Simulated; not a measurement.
**Geometry relaxation, with input and output: RuHS2 (part 1 of 3)**

The run: geometry relaxation of RuHS2 (Cmc2₁, 8 atoms in the cell). Method and program: DFT, r2SCAN, plane waves, PAW.

The structure is a generated one, with these elements put on the sites of a known structure type; it need not be a known phase. The run did not end well. Figures and captions count atoms from 1; the log counts them from 0 in places.

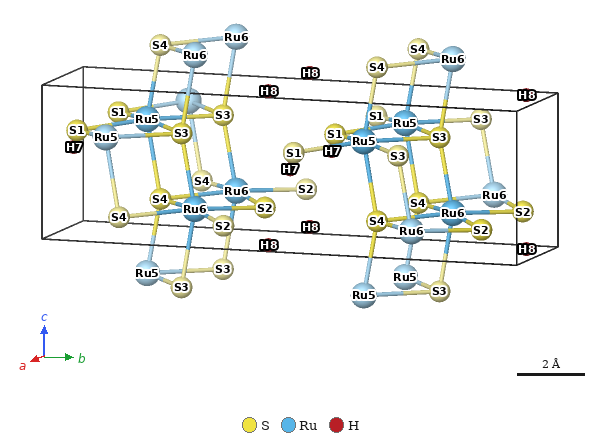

**Figure 1.** The input geometry (ball-and-stick view of the cell 2 times as large as that of the calculation, set on its symmetry axes, seen slightly off an axis; neighbours outside the cell are drawn fainter; atoms are numbered from 1 in the order of the input).

## Input
```yaml
crystal:
  lattice:
    - [3.7421736, 0.0, 0.0]
    - [1.8710873, -7.59369727, 0.0]
    - [0.0, 0.0, -4.70201727]
  atoms:
    - { symbol: S, position: [0.074, 0.852, 0.718] }
    - { symbol: S, position: [0.926, 0.148, 0.218] }
    - { symbol: S, position: [0.294, 0.412, 0.736] }
    - { symbol: S, position: [0.706, 0.588, 0.236] }
    - { symbol: Ru, position: [0.678, 0.644, 0.75] }
    - { symbol: Ru, position: [0.322, 0.356, 0.25] }
    - { symbol: H, position: [0.523, 0.954, 0.542] }
    - { symbol: H, position: [0.477, 0.046, 0.042] }
  symmetry: { tolerance: 0.0003 }
kpoints:
  mp_grid: { grid: [5, 5, 4], shift: [0, 0, 0] }
scf:
  occupations: { method: fermi_dirac }
hamiltonian:
  pseudopotentials: { kind: paw }
  xc: r2scan
basis:
  ecutwfc: 500
output:
  forces: true
  stress: true
  eigenvalues: true
relax:
  max_steps: 40
  cell: {}
```

Run on 1 thread of an x86-64 CPU, shared host.

Command:
```bash
dft run input.yaml --threads 1 --pin off --max-ram 2560MiB --backend cpu --events-out ev --progress --plain --runs-dir out
```

## Log
```
Warning: crystal.lattice misses the space group found at crystal.symmetry.tolerance 3.0e-4 in a digit that the deck types, which is why this is a warning: making the lattice exact moves one of its numbers by a whole unit of that number's last typed decimal, or more. The operation that it misses by the most changes a squared length by the fraction 1.32e-7. The run uses the lattice that is a stretch of the typed one, with no rotation, onto the one that keeps every operation to a double's rounding (on a very oblique basis the stretch itself rounds by more); the deck's lattice vector that moved farthest moved by 2.57e-7 Å. To run the lattice as typed, set crystal.symmetry.tolerance under 1.31e-7, the least fraction by which an operation that the lattice misses changes a squared length (the same key also sets how far an atom may lie from its image, so lowering it can lose operations that the atoms keep only within it), or set crystal.symmetry.detect: false (a key that needs symmetry detection or time reversal refuses this as the deck is read). crystal.lattice made exact, in Å and degrees: [[3.742173599999998, 1.231999863010478e-7, 0.0], [1.871087049999999, -7.593697208400019, 0.0], [0.0, 0.0, -4.70201727]]. Pasted over the deck's crystal.lattice, beside positions in fractional coordinates, it runs the same cell (given as lengths and angles, that cell in the form's own orientation, a rigid turn of the misfit's size from the one run here, for which a checkpoint.post_process_only pass over this run's state can be refused: where this run relaxes nothing, give such a pass this deck's own crystal.lattice, as typed; behind a relaxation, as crystal.lattice, the state's own cell, identity.cell in its checkpoint.json), and a matrix so pasted ends this notice, except on a very skew basis of the lattice, where the rounding of the pasted numbers themselves can read as a misfit: the cell is then moved again, and that move is told again. The lattice as run is in this notice's lattice.as_run_ang field (Run.prep()["deck_notices"] in Python, the deck_notice line of an events file, deck_notices of dft run --dry-run=json, or deck_notices in record.json in the deck's checkpoint.write directory).
The last accepted step is kept in [file] (removed where the run ends without a failure and the disk answers)
Engine: dft, x86_64-unknown-linux-gnu
Pseudopotentials: kind: paw
Pseudopotential: S, paw, valence charge 6, recommended cutoff 500 eV (meta_gga), S.paw
Pseudopotential: Ru, paw, valence charge 16, recommended cutoff 500 eV (meta_gga), Ru.paw
Pseudopotential: H, paw, valence charge 1, recommended cutoff 500 eV (meta_gga), H.paw
Functional definition: r2SCAN
  parameter k0 = 0.174
  parameter k1 = 0.065
  parameter a1 = 4.9479
  exchange = r2scan_x(k0 = k0, k1 = k1, a1 = a1)
  correlation = r2scan_c
Crystal: 8 atoms, lattice volume = 133.617 Å³
Basis set: ecut = 500 eV, 3385 PW (Γ), exchange–correlation on 120×240×144 points (64 copies of the dense FFT grid, shifted against one another)
Bands: 37, of which v1, the nominal top of the filled ones, is band 29 counted from 1 (28 counted from 0)
Symmetry: 4 space group operations
Space group: Cmc21 (ITA 36), of the structure as read, at distance tolerance 1.5e-3 Å
k-points: 27 of 100 (time reversal used)
Non-local potential: S, projectors of the file, l = 0: 2, l = 1: 2, l = 2: 2
Non-local potential: Ru, projectors of the file, l = 0: 3, l = 1: 2, l = 2: 2, l = 3: 1
Non-local potential: H, projectors of the file, l = 0: 2, l = 1: 1
PAW form: soft (Blöchl's): semilocal exchange-correlation on the pseudo side does not see the compensation charge
PAW frozen core: S, regenerated for the run's functional (the file was generated under x = pbe(κ = 0.804, μ = 0.2195149727645171), c = pbe(β = 0.06672455060314922))
PAW frozen core: Ru, regenerated for the run's functional (the file was generated under x = pbe(κ = 0.804, μ = 0.2195149727645171), c = pbe(β = 0.06672455060314922))
PAW one-centre angular grid: S, 302 points (default); XC on 160 Gauss nodes
PAW one-centre angular grid: Ru, 590 points (default); XC on 160 Gauss nodes
PAW one-centre angular grid: H, 302 points (default); XC on 160 Gauss nodes
Initial density: superposition of atomic densities (neutral atoms: chi_scale 0, normalization atom), corrected by the library's trained network
Initial wavefunctions: pseudopotential atomic-orbital guess
Functional: x = r2scan, c = r2scan; τ floored in thin density (d = 2e-4 eV/Å³)
SCF iter   1: F=—  HF=-15432.641911 eV  |F-HF|=—  |Δ(HF+E_count)|=         —  Δρ=1.29e-2  dr2=3.61e-1  dr2_τ=1.03e-1  ethr=1.77e-3  ⟨swp⟩=6.4  Hψ=4140  notcnv=0
preconditioner: auto → LDOS  [metal: Δε(μ)=0.044 eV  Ē_g=7.329 eV  σ=0.100 eV  W_gap=0.11  n_scr=30 (ndim 8)  ℏωp=20.8 eV  f_vac=0.032  D(μ)=6.29/eV (n_scr^D=54)  β→1.0]
SCF iter   2: F=—  HF=-15432.686844 eV  |F-HF|=—  |Δ(HF+E_count)|=   4.49e-2  Δρ=4.62e-3  dr2=5.06e-2  dr2_τ=9.96e-4  ethr=6.23e-4  ⟨swp⟩=2.0  Hψ=1348  notcnv=0  defer=3
SCF iter   3: F=—  HF=-15432.684295 eV  |F-HF|=—  |Δ(HF+E_count)|=   2.55e-3  Δρ=2.80e-3  dr2=6.43e-3  dr2_τ=1.16e-3  ethr=8.73e-5  ⟨swp⟩=2.7  Hψ=1745  notcnv=0  defer=3
SCF iter   4: F=—  HF=-15432.682725 eV  |F-HF|=—  |Δ(HF+E_count)|=   1.57e-3  Δρ=5.50e-4  dr2=2.49e-4  dr2_τ=2.29e-5  ethr=1.11e-5  ⟨swp⟩=2.5  Hψ=1748  notcnv=0  defer=3
SCF iter   5: F=—  HF=-15432.682726 eV  |F-HF|=—  |Δ(HF+E_count)|=   1.44e-6  Δρ=1.57e-4  dr2=2.89e-5  dr2_τ=1.56e-6  ethr=4.29e-7  ⟨swp⟩=2.3  Hψ=1769  notcnv=0  defer=3
SCF iter   6: F=—  HF=-15432.682734 eV  |F-HF|=—  |Δ(HF+E_count)|=   7.45e-6  Δρ=3.76e-5  dr2=1.53e-6  dr2_τ=1.25e-7  ethr=4.98e-8  ⟨swp⟩=2.4  Hψ=1461  notcnv=0  defer=3
SCF iter   7: F=—  HF=-15432.682734 eV  |F-HF|=—  |Δ(HF+E_count)|=   2.23e-7  Δρ=1.27e-5  dr2=1.93e-7  dr2_τ=1.09e-8  ethr=2.63e-9  ⟨swp⟩=2.3  Hψ=1528  notcnv=0  defer=3
SCF iter   8: F=-15432.682734 eV  HF=-15432.682734 eV  |F-HF|=1.37e-8  |Δ(HF+E_count)|=   1.94e-8  Δρ=3.52e-6  dr2=2.28e-8  dr2_τ=1.41e-9  ethr=1.72e-10  ⟨swp⟩=6.0  Hψ=3786  notcnv=0
SCF 1 converged in 8 iterations: F = -15432.682734 eV  dr2 = 2.28e-8
  greatest PAW one-centre occupation: 0.997 electrons in one spin orbital (limit 2), on the Ru atom at site 5 (counted from 0), in its partial waves of l = 1
relax step   1: F+E_penalty+E_count = -15432.68273397 eV  Δ(F+E_penalty+E_count) = +0.000e0 eV  max|allowed force component| = 1.366e0 eV/Å  Δτ_max = 0.0000 Å  P = -12.053 GPa  Ω = 133.617 Å³  (8 SCF iters, dr2 threshold 1.00e-7 eV, accepted)
Crystal: 8 atoms, lattice volume = 120.740 Å³
Basis set: ecut = 500 eV, 3077 PW (Γ), exchange–correlation on 120×240×144 points (64 copies of the dense FFT grid, shifted against one another)
Initial density: handed on by an earlier stage of this run
Initial wavefunctions: those handed on with the density
iter 1 solved again at ethr=3.71e-4 eV; its pass at ethr=3.10e-3 eV (dr2=2.15e-1 eV) is discarded
SCF iter   1: F=—  HF=-15433.565534 eV  |F-HF|=—  |Δ(HF+E_count)|=         —  Δρ=2.28e-2  dr2=2.16e-1  dr2_τ=3.22e0  ethr=3.71e-4  ⟨swp⟩=1.0  Hψ=5594  notcnv=0
preconditioner: auto → LDOS  [metal: Δε(μ)=0.030 eV  Ē_g=8.100 eV  σ=0.100 eV  W_gap=0.07  n_scr=30 (ndim 8)  ℏωp=21.9 eV  f_vac=0.024  D(μ)=4.93/eV (n_scr^D=40)  β→1.0]
SCF iter   2: F=—  HF=-15434.292019 eV  |F-HF|=—  |Δ(HF+E_count)|=   7.26e-1  Δρ=8.49e-3  dr2=6.67e-2  dr2_τ=5.11e-3  ethr=3.71e-4  ⟨swp⟩=2.3  Hψ=2005  notcnv=0
SCF iter   3: F=—  HF=-15434.281263 eV  |F-HF|=—  |Δ(HF+E_count)|=   1.08e-2  Δρ=2.53e-3  dr2=6.14e-3  dr2_τ=1.01e-3  ethr=1.15e-4  ⟨swp⟩=2.8  Hψ=1903  notcnv=0
SCF iter   4: F=—  HF=-15434.281169 eV  |F-HF|=—  |Δ(HF+E_count)|=   9.35e-5  Δρ=6.13e-4  dr2=2.83e-4  dr2_τ=3.14e-5  ethr=1.06e-5  ⟨swp⟩=2.0  Hψ=1504  notcnv=0
SCF iter   5: F=—  HF=-15434.281213 eV  |F-HF|=—  |Δ(HF+E_count)|=   4.39e-5  Δρ=1.54e-4  dr2=2.83e-5  dr2_τ=2.32e-6  ethr=4.89e-7  ⟨swp⟩=2.2  Hψ=1705  notcnv=0
SCF iter   6: F=—  HF=-15434.281223 eV  |F-HF|=—  |Δ(HF+E_count)|=   9.95e-6  Δρ=6.15e-5  dr2=4.13e-6  dr2_τ=2.39e-7  ethr=4.87e-8  ⟨swp⟩=2.0  Hψ=1476  notcnv=0
SCF iter   7: F=—  HF=-15434.281226 eV  |F-HF|=—  |Δ(HF+E_count)|=   2.70e-6  Δρ=2.69e-5  dr2=8.38e-7  dr2_τ=4.86e-8  ethr=1.38e-9  ⟨swp⟩=7.3  Hψ=4781  notcnv=0
SCF iter   8: F=-15434.281226 eV  HF=-15434.281226 eV  |F-HF|=7.29e-8  |Δ(HF+E_count)|=   1.81e-7  Δρ=8.99e-6  dr2=1.36e-7  dr2_τ=4.14e-9  ethr=1.38e-9  ⟨swp⟩=5.0  Hψ=3927  notcnv=0
SCF 2 converged in 8 iterations: F = -15434.281226 eV  dr2 = 1.36e-7
relax step   2: F+E_penalty+E_count = -15434.28122594 eV  Δ(F+E_penalty+E_count) = -1.598e0 eV  max|allowed force component| = 1.303e0 eV/Å  Δτ_max = 0.1566 Å  P = -3.423 GPa  Ω = 120.740 Å³  energy of the carried Pulay correction = +3.349e-3 eV  (8 SCF iters, dr2 threshold 8.00e-7 eV, accepted)
Crystal: 8 atoms, lattice volume = 115.461 Å³
Basis set: ecut = 500 eV, 2973 PW (Γ), exchange–correlation on 120×240×144 points (64 copies of the dense FFT grid, shifted against one another)
iter 1 solved again at ethr=3.14e-4 eV; its pass at ethr=3.10e-3 eV (dr2=1.82e-1 eV) is discarded
SCF iter   1: F=—  HF=-15434.759796 eV  |F-HF|=—  |Δ(HF+E_count)|=         —  Δρ=2.07e-2  dr2=1.83e-1  dr2_τ=1.65e0  ethr=3.14e-4  ⟨swp⟩=1.0  Hψ=5283  notcnv=0
preconditioner: auto → LDOS  [metal: Δε(μ)=0.021 eV  Ē_g=8.556 eV  σ=0.100 eV  W_gap=0.05  n_scr=30 (ndim 8)  ℏωp=22.4 eV  f_vac=0.029  D(μ)=4.43/eV (n_scr^D=40)  β→1.0]
SCF iter   2: F=—  HF=-15435.321485 eV  |F-HF|=—  |Δ(HF+E_count)|=   5.62e-1  Δρ=7.13e-3  dr2=5.02e-2  dr2_τ=5.42e-3  ethr=3.14e-4  ⟨swp⟩=2.1  Hψ=2000  notcnv=0
SCF iter   3: F=—  HF=-15435.311725 eV  |F-HF|=—  |Δ(HF+E_count)|=   9.76e-3  Δρ=2.40e-3  dr2=7.39e-3  dr2_τ=5.96e-4  ethr=8.66e-5  ⟨swp⟩=2.1  Hψ=1615  notcnv=0
SCF iter   4: F=—  HF=-15435.311129 eV  |F-HF|=—  |Δ(HF+E_count)|=   5.96e-4  Δρ=7.58e-4  dr2=6.67e-4  dr2_τ=5.52e-5  ethr=1.27e-5  ⟨swp⟩=2.0  Hψ=1464  notcnv=0
SCF iter   5: F=—  HF=-15435.311101 eV  |F-HF|=—  |Δ(HF+E_count)|=   2.78e-5  Δρ=2.31e-4  dr2=1.61e-4  dr2_τ=3.66e-6  ethr=1.15e-6  ⟨swp⟩=2.9  Hψ=1822  notcnv=0
SCF iter   6: F=—  HF=-15435.311089 eV  |F-HF|=—  |Δ(HF+E_count)|=   1.17e-5  Δρ=9.48e-5  dr2=1.63e-5  dr2_τ=4.01e-7  ethr=2.78e-7  ⟨swp⟩=2.0  Hψ=1466  notcnv=0
SCF iter   7: F=—  HF=-15435.311088 eV  |F-HF|=—  |Δ(HF+E_count)|=   1.66e-6  Δρ=2.24e-5  dr2=1.11e-6  dr2_τ=5.03e-8  ethr=2.81e-8  ⟨swp⟩=2.3  Hψ=1559  notcnv=0
SCF iter   8: F=-15435.311087 eV  HF=-15435.311087 eV  |F-HF|=7.95e-9  |Δ(HF+E_count)|=   1.28e-7  Δρ=7.83e-6  dr2=5.11e-8  dr2_τ=3.15e-9  ethr=1.38e-9  ⟨swp⟩=5.4  Hψ=3850  notcnv=0
SCF 3 converged in 8 iterations: F = -15435.311087 eV  dr2 = 5.11e-8
  greatest PAW one-centre occupation: 0.997 electrons in one spin orbital (limit 2), on the Ru atom at site 4 (counted from 0), in its partial waves of l = 1
relax step   3: F+E_penalty+E_count = -15435.31108748 eV  Δ(F+E_penalty+E_count) = -1.030e0 eV  max|allowed force component| = 1.873e0 eV/Å  Δτ_max = 0.1953 Å  P = +2.589 GPa  Ω = 115.461 Å³  energy of the carried Pulay correction = +4.822e-3 eV  (8 SCF iters, dr2 threshold 8.00e-7 eV, accepted)
Crystal: 8 atoms, lattice volume = 113.682 Å³
Basis set: ecut = 500 eV, 2883 PW (Γ), exchange–correlation on 120×240×144 points (64 copies of the dense FFT grid, shifted against one another)
iter 1 solved again at ethr=5.83e-4 eV; its pass at ethr=3.10e-3 eV (dr2=3.38e-1 eV) is discarded
SCF iter   1: F=—  HF=-15435.866109 eV  |F-HF|=—  |Δ(HF+E_count)|=         —  Δρ=2.29e-2  dr2=3.40e-1  dr2_τ=1.54e0  ethr=5.83e-4  ⟨swp⟩=1.0  Hψ=5397  notcnv=0
preconditioner: auto → LDOS  [metal: Δε(μ)=0.036 eV  Ē_g=8.866 eV  σ=0.100 eV  W_gap=0.09  n_scr=30 (ndim 8)  ℏωp=22.6 eV  f_vac=0.033  D(μ)=3.09/eV (n_scr^D=14)  β→1.0]
SCF iter   2: F=—  HF=-15436.366120 eV  |F-HF|=—  |Δ(HF+E_count)|=   5.00e-1  Δρ=9.87e-3  dr2=2.26e-1  dr2_τ=1.15e-2  ethr=5.83e-4  ⟨swp⟩=3.1  Hψ=2088  notcnv=0
SCF iter   3: F=—  HF=-15436.317863 eV  |F-HF|=—  |Δ(HF+E_count)|=   4.83e-2  Δρ=3.17e-3  dr2=8.41e-3  dr2_τ=9.79e-4  ethr=3.90e-4  ⟨swp⟩=2.0  Hψ=1824  notcnv=0
SCF iter   4: F=—  HF=-15436.317300 eV  |F-HF|=—  |Δ(HF+E_count)|=   5.63e-4  Δρ=6.10e-4  dr2=2.01e-4  dr2_τ=6.42e-5  ethr=1.45e-5  ⟨swp⟩=2.1  Hψ=1543  notcnv=0
SCF iter   5: F=—  HF=-15436.317352 eV  |F-HF|=—  |Δ(HF+E_count)|=   5.21e-5  Δρ=1.20e-4  dr2=1.36e-5  dr2_τ=3.31e-6  ethr=3.46e-7  ⟨swp⟩=2.1  Hψ=1792  notcnv=0
SCF iter   6: F=-15436.317351 eV  HF=-15436.317351 eV  |F-HF|=5.55e-9  |Δ(HF+E_count)|=   7.20e-7  Δρ=3.12e-5  dr2=7.79e-7  dr2_τ=1.04e-7  ethr=1.38e-9  ⟨swp⟩=5.4  Hψ=5187  notcnv=0
SCF 4 converged in 6 iterations: F = -15436.317351 eV  dr2 = 7.79e-7
relax step   4: F+E_penalty+E_count = -15436.31735090 eV  Δ(F+E_penalty+E_count) = -1.006e0 eV  max|allowed force component| = 1.015e0 eV/Å  Δτ_max = 0.1952 Å  P = +5.889 GPa  Ω = 113.682 Å³  energy of the carried Pulay correction = +5.333e-3 eV  (6 SCF iters, dr2 threshold 8.00e-7 eV, accepted)
Crystal: 8 atoms, lattice volume = 117.453 Å³
Basis set: ecut = 500 eV, 3003 PW (Γ), exchange–correlation on 120×240×144 points (64 copies of the dense FFT grid, shifted against one another)
iter 1 solved again at ethr=7.56e-4 eV; its pass at ethr=3.10e-3 eV (dr2=4.39e-1 eV) is discarded
SCF iter   1: F=—  HF=-15435.929781 eV  |F-HF|=—  |Δ(HF+E_count)|=         —  Δρ=2.41e-2  dr2=4.43e-1  dr2_τ=1.24e0  ethr=7.56e-4  ⟨swp⟩=1.0  Hψ=5606  notcnv=0
preconditioner: auto → LDOS  [metal: Δε(μ)=0.173 eV  Ē_g=8.763 eV  σ=0.100 eV  W_gap=0.38  n_scr=30 (ndim 8)  ℏωp=22.2 eV  f_vac=0.035  D(μ)=2.38/eV (n_scr^D=14)  β→1.0]
SCF iter   2: F=—  HF=-15436.446713 eV  |F-HF|=—  |Δ(HF+E_count)|=   5.17e-1  Δρ=1.25e-2  dr2=4.46e-1  dr2_τ=1.28e-2  ethr=7.56e-4  ⟨swp⟩=3.1  Hψ=2168  notcnv=0
SCF iter   3: F=—  HF=-15436.339196 eV  |F-HF|=—  |Δ(HF+E_count)|=   1.08e-1  Δρ=4.00e-3  dr2=1.45e-2  dr2_τ=1.84e-3  ethr=7.56e-4  ⟨swp⟩=2.4  Hψ=1904  notcnv=0
SCF iter   4: F=—  HF=-15436.337522 eV  |F-HF|=—  |Δ(HF+E_count)|=   1.67e-3  Δρ=9.09e-4  dr2=1.19e-3  dr2_τ=7.21e-5  ethr=2.50e-5  ⟨swp⟩=2.0  Hψ=1464  notcnv=0
SCF iter   5: F=—  HF=-15436.337554 eV  |F-HF|=—  |Δ(HF+E_count)|=   3.22e-5  Δρ=2.44e-4  dr2=6.95e-5  dr2_τ=5.81e-6  ethr=2.06e-6  ⟨swp⟩=2.3  Hψ=1600  notcnv=0
SCF iter   6: F=—  HF=-15436.337545 eV  |F-HF|=—  |Δ(HF+E_count)|=   9.33e-6  Δρ=7.02e-5  dr2=8.59e-6  dr2_τ=2.55e-7  ethr=1.20e-7  ⟨swp⟩=2.1  Hψ=1481  notcnv=0
SCF iter   7: F=-15436.337544 eV  HF=-15436.337544 eV  |F-HF|=4.81e-7  |Δ(HF+E_count)|=   5.62e-7  Δρ=2.07e-5  dr2=6.84e-7  dr2_τ=5.59e-8  ethr=1.38e-9  ⟨swp⟩=4.6  Hψ=4745  notcnv=0
SCF 5 converged in 7 iterations: F = -15436.337544 eV  dr2 = 6.84e-7
  greatest PAW one-centre occupation: 0.998 electrons in one spin orbital (limit 2), on the Ru atom at site 5 (counted from 0), in its partial waves of l = 1
relax step   5: F+E_penalty+E_count = -15436.33754360 eV  Δ(F+E_penalty+E_count) = -2.019e-2 eV  max|allowed force component| = 3.337e0 eV/Å  Δτ_max = 0.1904 Å  P = +3.622 GPa  Ω = 117.453 Å³  energy of the carried Pulay correction = +4.259e-3 eV  (7 SCF iters, dr2 threshold 8.00e-7 eV, accepted)
```

Timing: the run behind this (8 atoms in its input) was stopped at its time limit after 8.8 min of wall time on one thread (processor not recorded). The program was a development build.
